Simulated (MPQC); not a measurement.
# FH2P (phosphinous fluoride(8ci,9ci)), run twice

Wanted: a single-point energy of FH2P (phosphinous fluoride(8ci,9ci)), Xalpha/MINI (Huzinaga).

The calculation is run with MPQC 2.3.1.

### 1 The structure to begin with

The species is FH2P (4 atoms), typed as a singlet with charge 0. As SMILES, `FP`. Geometry: a GFN2-xTB relaxation, a rough one for these elements and not checked as a minimum.

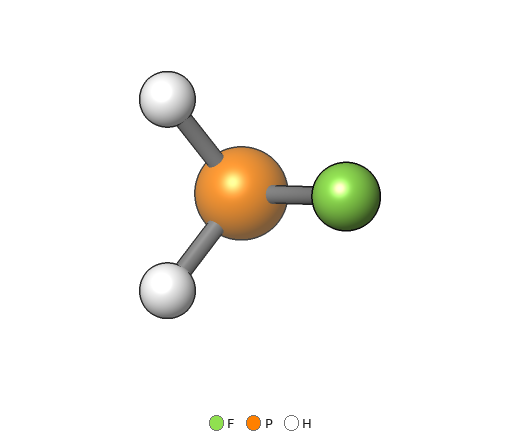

The structure, seen from a chosen angle (fluorine green, phosphorus orange, hydrogen white).

### 2 The input as first written

job.in

```
molecule<Molecule>: (
    symmetry = c1
    unit = angstrom
    { atoms geometry } = {
        F  [ 1.160540 0.668850 -0.222660 ]
        P  [ -0.072030 -0.369080 -0.479670 ]
        H  [ -1.053910 0.574260 -0.129560 ]
        H  [ -0.034600 -0.874030 0.831900 ]
    }
)
basis<GaussianBasisSet>: (
    name = "MINI (Huzinaga)"
    molecule = $:molecule
)
mpqc: (
    checkpoint = no
    savestate = no
    restart = no
    do_energy = yes
    do_gradient = no
    optimize = no
    mole<CLKS>: (
        molecule = $:molecule
        basis = $:basis
        total_charge = 0
        memory = 1000000000
        print_evals = yes
        print_npa = yes
        maxiter = 96
        level_shift = 200.0
        functional<StdDenFunctional>: ( name = "XALPHA" )
        integrator<RadialAngularIntegrator>: ( grid = coarse )
        guess_wavefunction<CLHF>: (
            molecule = $:molecule
            total_charge = 0
            memory = 1000000000
            value_accuracy = 1e-3
            basis<GaussianBasisSet>: (
                name = "3-21G"
                molecule = $:molecule
            )
        )
    )
)
```

Command:

```bash
$ mpqc job.in > job.out
```

What it wrote:

```text
MPQC: Massively Parallel Quantum Chemistry
                                   Version 2.3.1

  Using IntegralV3 by default for molecular integrals evaluation

      CLSCF::init: total charge = 0

      docc = [ 13 ]
      nbasis = 26

  CLSCF::init: total charge = 0

  docc = [ 13 ]
  nbasis = 16

  Molecular formula H2FP

  MPQC options:
    matrixkit     = <ReplSCMatrixKit>
    restart       = no
    checkpoint    = no
    savestate     = no
    do_energy     = yes
    do_gradient   = no
    optimize      = no
    write_pdb     = no
    print_mole    = yes
    print_timings = yes

  SCF::compute: energy accuracy = 1.0000000e-06

  nuclear repulsion energy =   59.6290218614

  integral intermediate storage = 55715 bytes
  integral cache = 999942109 bytes
  Projecting guess wavefunction into the present basis set

      SCF::compute: energy accuracy = 1.0000000e-03

      nuclear repulsion energy =   59.6290218614
[... 13 lines left out ...]
      iter     4 energy = -439.0329797475 delta = 1.42271e-02
[... 20 lines left out ...]
  iter     2 energy = -437.5519244515 delta = 2.13662e-04
[... 5 lines left out ...]
  iter     5 energy = -437.5528147910 delta = 1.68633e-04
[... 5 lines left out ...]
  iter     8 energy = -437.5537557473 delta = 1.78400e-04
[... 6 lines left out ...]
  iter    87 energy = -437.5667443126 delta = 9.74207e-05
[... 5 lines left out ...]
  iter    90 energy = -437.5670591017 delta = 9.96407e-05
  Integrated electron density error = -0.000097773032
[... 1 line left out ...]
  Integrated electron density error = -0.000097753853
[... 1 line left out ...]
  Integrated electron density error = -0.000097737014
  iter    93 energy = -437.5673680276 delta = 9.98118e-05
  Integrated electron density error = -0.000097720286
[... 1 line left out ...]
  Integrated electron density error = -0.000097705091
[... 1 line left out ...]
  Integrated electron density error = -0.000097690520
  iter    96 energy = -437.5676617778 delta = 9.75572e-05
[... 1 line left out ...]
  A
        1  -75.78406    2.00000
        2  -23.80670    2.00000
        3   -6.42494    2.00000
[... 12 lines of this table left out ...]
       16    0.12854    0.00000

  HOMO is    13   A =  -0.200236
  LUMO is    14   A =  -0.027364

  total scf energy = -437.5676617778
ERROR: SC EXCEPTION RAISED:
terminate called after throwing an instance of 'sc::ToleranceExceeded'
```

Wall time 4.5 s (1 thread of Intel Xeon at 2.50GHz (Skylake/Cascade Lake), shared host).

### 3 Reading the log

The iterations ended before the threshold was met.

The telling line is `ERROR: SC EXCEPTION RAISED`. The fault: the convergence aids are set badly. To mend it: level shift default in place of 200.

### 4 The mended input

input.in

```
% emacs should use -*- KeyVal -*- mode
molecule<Molecule>: (
  symmetry = c1
  unit = angstrom
  { atoms geometry } = {
    F  [ 1.160540     0.668850    -0.222660 ]
    P  [ -0.072030    -0.369080    -0.479670 ]
    H  [ -1.053910     0.574260    -0.129560 ]
    H  [ -0.034600    -0.874030     0.831900 ]
  }
)
basis<GaussianBasisSet>: (
  name = "MINI (Huzinaga)"
  molecule = $:molecule
)
mpqc: (
  checkpoint = no
  savestate = no
  restart = no
  do_energy = yes
  do_gradient = no
  optimize = no
  mole<CLKS>: (
    molecule = $:molecule
    basis = $:basis
    total_charge = 0
    memory = 1000000000
    print_evals = yes
    print_npa = yes
    maxiter = 100
    functional<StdDenFunctional>: ( name = "XALPHA" )
    integrator<RadialAngularIntegrator>: ( grid = coarse )
    guess_wavefunction<CLHF>: (
      molecule = $:molecule
      total_charge = 0
      memory = 1000000000
      value_accuracy = 1e-3
      basis<GaussianBasisSet>: (
        name = "3-21G"
        molecule = $:molecule
      )
    )
  )
)
```

Command:

```bash
$ mpqc input.in > input.out
```

What it wrote:

```text
MPQC: Massively Parallel Quantum Chemistry
                                   Version 2.3.1

  Using IntegralV3 by default for molecular integrals evaluation

      CLSCF::init: total charge = 0

      docc = [ 13 ]
      nbasis = 26

  CLSCF::init: total charge = 0

  docc = [ 13 ]
  nbasis = 16

  Molecular formula H2FP

  MPQC options:
    matrixkit     = <ReplSCMatrixKit>
    restart       = no
    checkpoint    = no
    savestate     = no
    do_energy     = yes
    do_gradient   = no
    optimize      = no
    write_pdb     = no
    print_mole    = yes
    print_timings = yes

  SCF::compute: energy accuracy = 1.0000000e-06

  nuclear repulsion energy =   59.6290218614

  integral intermediate storage = 55715 bytes
  integral cache = 999942109 bytes
  Projecting guess wavefunction into the present basis set

      SCF::compute: energy accuracy = 1.0000000e-03

      nuclear repulsion energy =   59.6290218614
[... 12 lines left out ...]
      iter     3 energy = -438.9760076418 delta = 7.14875e-02
[... 6 lines left out ...]
      total scf energy = -439.0337335712
[... 13 lines left out ...]
  Integrated electron density error = -0.001511512810
[... 1 line left out ...]
  Integrated electron density error = -0.000094346808
  iter     3 energy = -437.5856002776 delta = 7.55704e-02
  Integrated electron density error = -0.000093845636
[... 1 line left out ...]
  Integrated electron density error = -0.000094261357
[... 1 line left out ...]
  Integrated electron density error = -0.000094289977
  iter     6 energy = -437.5864771737 delta = 1.60553e-04
  Integrated electron density error = -0.000094274679
[... 1 line left out ...]
  Integrated electron density error = -0.000094275205
[... 13 lines left out ...]
Value of the MolecularEnergy: -437.5864772225
[... 40 lines left out ...]
    CLSCF Parameters:
      charge = 0
      ndocc = 13
      docc = [ 13 ]

    Functional:
      Standard Density Functional: XALPHA
      Sum of Functionals:
        +0.0000000000000000 Hartree-Fock Exchange
        +1.0000000000000000
          XalphaFunctional: alpha =   0.70000000
    Integrator:
      RadialAngularIntegrator:
        Pruned coarse grid employed
                            CPU Wall
mpqc:                      0.40 0.48
  NAO:                     0.00 0.00
  calc:                    0.38 0.46
[... 5 lines of this table left out ...]
        accum:             0.00 0.00
        init pmax:         0.00 0.00
        integrate:         0.25 0.31
        local data:        0.00 0.00
        setup:             0.00 0.00
        sum:               0.00 0.00
        symm:              0.00 0.00
[... 6 lines of this table left out ...]
          ao_gmat:         0.03 0.03
          init pmax:       0.00 0.00
          local data:      0.00 0.00
          setup:           0.00 0.00
          sum:             0.00 0.00
          symm:            0.00 0.00
  input:                   0.02 0.02
```

Run time: 0.93 s. Hardware: 1 thread of Intel Xeon at 2.50GHz (Skylake/Cascade Lake), shared host.

### 5 Summary of results

Level: Xalpha/MINI (Huzinaga).

| quantity | value |
| --- | --- |
| total energy | -437.58648 Eh |
| HOMO energy | -5.91 eV |
| LUMO energy | -0.84 eV |
| HOMO–LUMO gap | 5.07 eV |
